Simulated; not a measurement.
# States layer by layer in B/Cu(110)

The density of states of B/Cu(110), projected onto the atoms of each layer (PBE, 4 × 6 k-points in the plane). Symbols along the top name the layers, the dashed line is the Fermi level. The brightest or darkest 1 % of values share one colour.

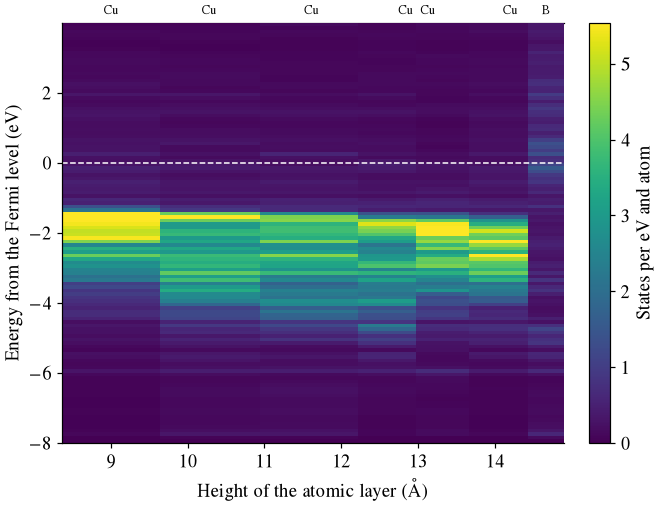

Within 1 eV of the Fermi level the B layer at 14.7 Å (one atom a cell, where full layers have four) has the most states, 0.88 per eV and atom, and the Cu layer at 13.1 Å (one atom a cell, where full layers have four) the fewest, 0.20. There is one B atom to 36.9 Å² of surface. B sits on the upper face alone, in hollows; whether it would rather sit elsewhere isn't told here. The lower face is bare.

Unless a measurement is named, the values are calculated.

Measured cost: 9.8 min on 4 threads of Arm Neoverse V2, shared host (relaxation of atoms and DOS, PBE, Cu20B, 21 atoms, k-mesh 4×6×1, cutoff 420 eV).
